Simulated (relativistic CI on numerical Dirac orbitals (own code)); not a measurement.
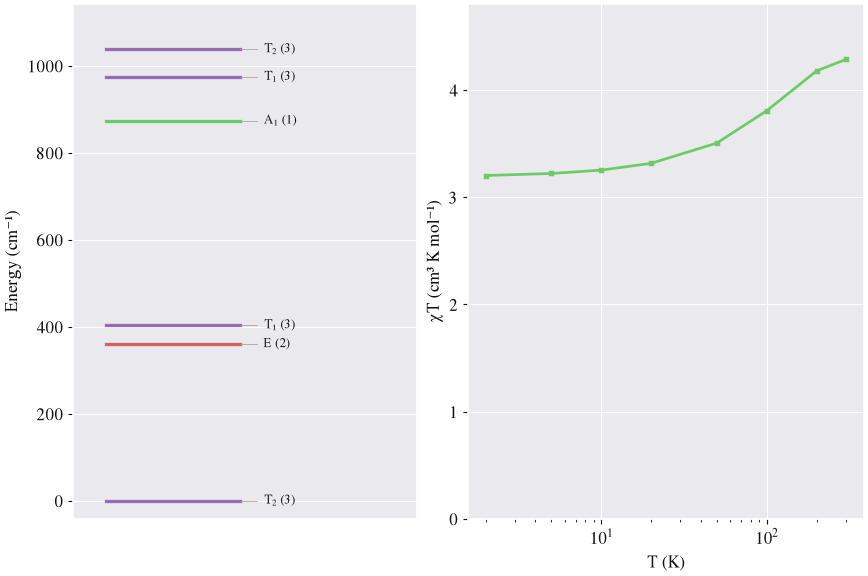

Ni⁴⁺ (3d⁶) in a field of Oh symmetry with 10Dq = 9,850 cm⁻¹. Labels give the double-group representation and, in brackets, the degeneracy; the lowest 6 of 91 levels are drawn. Method of calculation: Dirac CI, KLI exchange-only orbitals, Breit term, model QED, valence Slater integrals scaled by 0.8 (radial Dirac CI code). One open-shell configuration in a parametric field without covalency; powder susceptibility by Van Vleck's formula.

What are the ground level and the first gap?

The free ion's lowest level is ⁵D₄. The ground level is T₂, a triplet, with total spin S = 2.00 (from expectation values). The next level lies at 360 cm⁻¹ (E). The field lowers the ground state by 3,730 cm⁻¹ against the free ion. χT is 3.20 cm³ K mol⁻¹ at 2 K, 3.51 at 50 K and 4.29 at 300 K, an effective moment of 5.86 μB at room temperature.
